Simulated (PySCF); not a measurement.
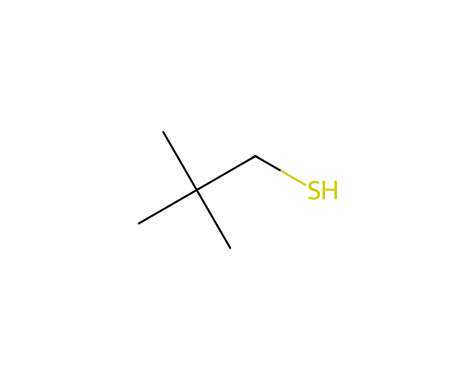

The picture comes from a calculation with PySCF.

> Give its SMILES.

CC(C)(C)CS

> What is the molecular formula?

C5H12S.

The PBE0-D3(BJ)/def2-SVP geometry optimisation behind this (18 atoms in its input) took 42 s of wall time on one thread (processor not recorded).
